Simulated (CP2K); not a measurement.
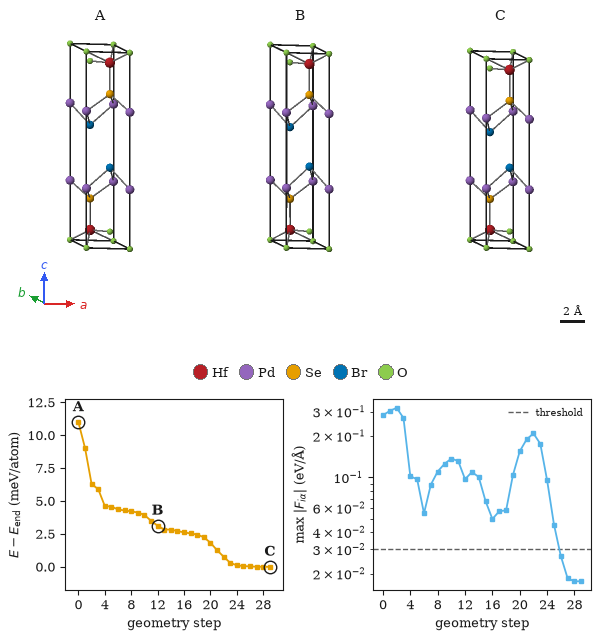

Frames of a relaxation of a crystal of Hf2Pd2Se2Br2O3 (a generated structure, set up in P-3m1), marked on the history of the run. The picture is a ball-and-stick view of the cell of the calculation, seen slightly off an axis.

The run lets cell and atoms move.

Level of theory: Kohn-Sham DFT of a periodic cell, PBE with D4, GTH-PBE with UZH-DZVP basis in CP2K. Settings: k-point mesh 6 × 6 × 2; occupations fermi-dirac; smearing width 0.05 eV; target pressure 0 GPa; optimiser BFGS; no spin polarisation.

Question: Describe the path.

Answer: The energy falls by 11.0 meV per atom in 29 geometry steps. Largest force component: 0.28 eV/Å at the start, 0.018 eV/Å at the end. The largest moves relative to the cell, 0.25 Å, are those of Br atoms. By element the largest moves are Br 0.25 Å, Pd 0.18 Å, Se 0.09 Å, O 0.06 Å, Hf 0.04 Å. Cell: a 3.726 → 3.684 Å (−1.1 %), b 3.726 → 3.685 Å (−1.1 %), c 17.009 → 16.382 Å (−3.7 %), γ 120.0° → 120.2°. Volume −6.0 %. Some distances before and after: Hf–Se 2.727 → 2.679 Å, Hf–O 2.428 → 2.400 Å, Hf–Hf 3.113 → 3.087 Å, Hf–O 2.155 → 2.129 Å. Within 0.06 Å the space group is P-3m1 at the start and P-3m1 at the end; at a tighter tolerance small leftover displacements or strains of the cell lower it. From step 0 to 12: Br atoms move most (0.13 Å), volume −4.1 %, energy −7.9 meV per atom. From step 12 to 29: Br atoms move most (0.12 Å), volume −2.0 %, energy −3.1 meV per atom.

| step | E − E(0), meV/atom | largest force component, eV/Å | pressure, GPa | volume, Å³/atom |
| --- | --- | --- | --- | --- |
| 0 | 0.00 | 0.2826 | -2.71 | 18.592 |
| 1 | -1.96 | 0.3040 | -2.03 | 18.475 |
| 2 | -4.71 | 0.3199 | 0.04 | 18.128 |
| 3 | -5.08 | 0.2698 | 0.06 | 18.112 |
| 4 | -6.37 | 0.1019 | -0.15 | 18.057 |
| 5 | -6.41 | 0.0968 | -0.19 | 18.064 |
| 6 | -6.63 | 0.0548 | -0.37 | 18.075 |
| 7 | -6.71 | 0.0886 | -0.35 | 18.056 |
| 8 | -6.77 | 0.1103 | -0.27 | 18.028 |
| 9 | -6.86 | 0.1255 | -0.19 | 17.995 |
| 10 | -7.05 | 0.1369 | -0.09 | 17.944 |
| 11 | -7.49 | 0.1314 | -0.03 | 17.878 |
| 12 | -7.87 | 0.0970 | -0.13 | 17.830 |
| 13 | -8.16 | 0.1093 | -0.36 | 17.827 |
| 14 | -8.16 | 0.1008 | -0.58 | 17.851 |
| 15 | -8.27 | 0.0672 | -0.67 | 17.863 |
| 16 | -8.37 | 0.0499 | -0.68 | 17.855 |
| 17 | -8.45 | 0.0568 | -0.63 | 17.831 |
| 18 | -8.54 | 0.0576 | -0.54 | 17.799 |
| 19 | -8.74 | 0.1039 | -0.43 | 17.753 |
| 20 | -9.16 | 0.1548 | -0.25 | 17.664 |
| 21 | -9.73 | 0.1886 | -0.01 | 17.539 |
| 22 | -10.22 | 0.2085 | 0.14 | 17.466 |
| 23 | -10.69 | 0.1754 | 0.08 | 17.459 |
| 24 | -10.88 | 0.0951 | -0.07 | 17.491 |
| 25 | -10.93 | 0.0455 | -0.13 | 17.500 |
| 26 | -10.96 | 0.0269 | -0.11 | 17.500 |
| 27 | -10.98 | 0.0185 | -0.06 | 17.487 |
| 28 | -10.99 | 0.0176 | -0.02 | 17.480 |
| 29 | -10.99 | 0.0176 |  | 17.480 |

The PBE+D4 cell relaxation behind this (11 atoms in its input) took 13 min of wall time on 6 MPI ranks of Arm Neoverse V2. Command: `OMP_NUM_THREADS=1 mpirun -n 6 cp2k.psmp -i hf2pd2se2br2o3_vcrelax.inp -o hf2pd2se2br2o3_vcrelax.out`. The host was shared with other jobs, which can slow a run.
